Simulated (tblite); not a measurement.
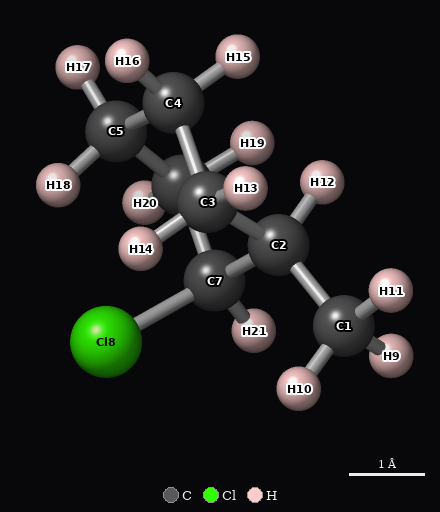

Starting structure of C7H13Cl. A ball-and-stick model, seen from a free direction.

All numbers below come from tblite 0.8.0, GFN2-xTB geometry optimisation, gas phase.

```xyz
21

C     2.2696   -0.8025    0.0331
C     0.8427   -0.3764   -0.2272
C     0.6226    1.1030   -0.0628
C    -0.7113    1.3849   -0.7792
C    -1.7740    0.6219    0.0249
C    -1.5050   -0.8666    0.0145
C    -0.1542   -1.0443    0.7075
Cl   -0.1999   -0.1776    2.2739
H     2.3243   -1.9169   -0.0630
H     2.5879   -0.5399    1.0666
H     2.8931   -0.3151   -0.7491
H     0.5023   -0.6415   -1.2471
H     1.4285    1.6580   -0.5416
H     0.4923    1.3890    0.9991
H    -0.6908    1.0022   -1.8107
H    -0.9229    2.4563   -0.8165
H    -2.7962    0.8778   -0.2948
H    -1.6757    0.9482    1.0791
H    -1.3236   -1.1986   -1.0272
H    -2.2825   -1.4409    0.5313
H     0.0640   -2.1040    0.8886
```

Q: Predict the outcome.

A: The atom that moves furthest after the best rigid fit is Cl8 (0.58 Å). Largest moves by element: Cl 0.58 Å, H 0.40 Å, C 0.19 Å. Near-neighbour distances that change, for instance: C1–H9 1.120 → 1.088 Å, C1–H10 1.113 → 1.087 Å, C2–C3 1.505 → 1.529 Å, C3–C4 1.540 → 1.526 Å. Bond angles that change, for instance: C2–C7–C6 104.5° → 111.6°, C2–C3–C4 104.8° → 110.8°, C5–C6–C7 105.6° → 111.4°. Among other motions, torsion angles change about C2–C7 by about 20°. Over 53 geometry steps the energy falls by 0.838 eV. Cost: 0.43 s on 1 thread of Arm Neoverse V1, on a shared host.

History of the run:

| step | E − E(0), eV |
| --- | --- |
| 0 | 0.0000 |
| 1 | -0.1661 |
| 2 | -0.3507 |
| 3 | -0.4357 |
| 4 | -0.5164 |
| 5 | -0.5562 |
| 6 | -0.5964 |
| 7 | -0.6269 |
| 8 | -0.6540 |
| 9 | -0.6812 |
| 10 | -0.7087 |
| 12 | -0.7463 |
| 15 | -0.7701 |
| 17 | -0.7850 |
| 19 | -0.7973 |
| 21 | -0.8087 |
| 24 | -0.8173 |
| 26 | -0.8209 |
| 28 | -0.8228 |
| 30 | -0.8250 |
| 33 | -0.8280 |
| 35 | -0.8306 |
| 37 | -0.8326 |
| 39 | -0.8344 |
| 42 | -0.8360 |
| 44 | -0.8371 |
| 46 | -0.8378 |
| 48 | -0.8382 |
| 51 | -0.8384 |
| 53 | -0.8384 |

The structure at the end:

```xyz
21

C     2.3076   -0.7399    0.2001
C     0.8935   -0.4119   -0.2697
C     0.6323    1.0946   -0.2511
C    -0.7672    1.4077   -0.7719
C    -1.8169    0.6992    0.0778
C    -1.5754   -0.8077    0.0801
C    -0.1667   -1.1441    0.5535
Cl   -0.0178   -0.7237    2.2907
H     2.4849   -1.8128    0.1635
H     2.4577   -0.4001    1.2217
H     3.0377   -0.2473   -0.4376
H     0.7786   -0.7702   -1.3007
H     1.3815    1.5991   -0.8640
H     0.7310    1.4622    0.7718
H    -0.8533    1.0763   -1.8101
H    -0.9385    2.4854   -0.7489
H    -2.8172    0.9071   -0.3062
H    -1.7646    1.0716    1.1022
H    -1.6927   -1.2004   -0.9334
H    -2.3069   -1.3041    0.7209
H     0.0037   -2.2241    0.5106
```

The end point in the same view:

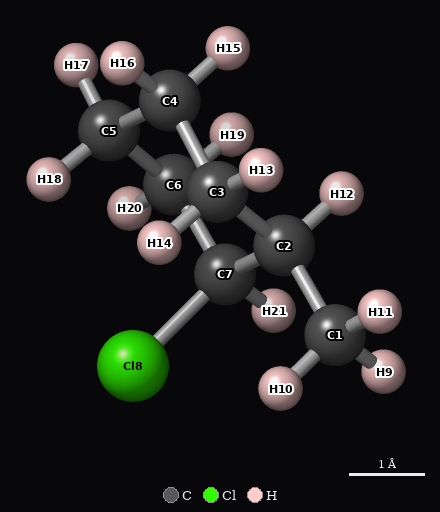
